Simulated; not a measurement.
```
CELL_PARAMETERS angstrom
9.31609 0.00000 0.00000
-4.65804 8.06797 0.00000
0.00000 0.00000 12.26205
ATOMIC_POSITIONS crystal
Li 0.50000 0.00000 0.00000
Li 0.16667 0.33333 0.33333
Li 0.83333 0.66667 0.66667
Li 0.00000 0.50000 0.00000
Li 0.66667 0.83333 0.33333
Li 0.33333 0.16667 0.66667
Li 0.50000 0.50000 0.00000
Li 0.16667 0.83333 0.33333
Li 0.83333 0.16667 0.66667
Sb 0.66667 0.33333 0.03507
Sb 0.33333 0.66667 0.36840
Sb 0.00000 0.00000 0.70173
Sb 0.00000 0.00000 0.29827
Sb 0.66667 0.33333 0.63160
Sb 0.33333 0.66667 0.96493
Pt 0.33333 0.66667 0.16667
Pt 0.00000 0.00000 0.50000
Pt 0.66667 0.33333 0.83333
Pt 0.00000 0.00000 0.09868
Pt 0.66667 0.33333 0.43202
Pt 0.33333 0.66667 0.76535
Pt 0.66667 0.33333 0.23465
Pt 0.33333 0.66667 0.56798
Pt 0.00000 0.00000 0.90132
```

Space group R-3m; a structure generated by program, which may or may not match a known phase; computed without spin polarisation.

The calculation used DFT PBE, scalar-relativistic, plane waves, PAW.

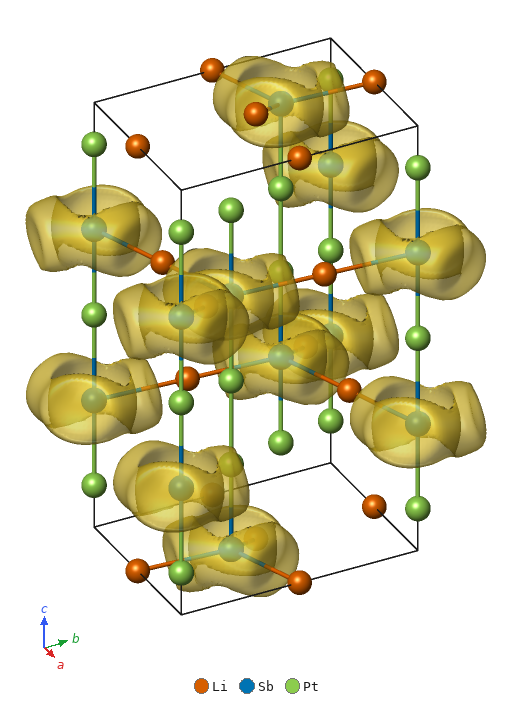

Li$_{3}$Sb$_{2}$Pt$_{3}$. Isosurface of the electron localisation function at 0.55 (yellow), seen slightly off an axis. Core shells and regions of very low density are left out. Sticks mark near contacts.

Core electrons are frozen (PAW), and the valence fields are smoothed inside the atomic spheres.

### What do the ELF domains correspond to?

The surface consists of six regions wrapped around Sb (the valence shell of each), counted in one cell of 24 atoms. Regions shared between cells count once.

Values along some short contacts:
Pt–Pt (2.42 Å): the ELF is about 0.30 at the midpoint; no localised pair shows between them. Sb–Pt (2.45 Å): the ELF is about 0.35 at the midpoint.

Run time: the PBE cell relaxation behind this (8 atoms in its input) took 2 min on one thread of Intel Xeon at 2.7 GHz, with a peak memory of 0.79 GiB. The command was `dft run input.yaml --threads 1 --pin off --max-ram 2560MiB --backend cpu --events-out ev --progress --plain --runs-dir out`. The host was shared, and the program was a development build.
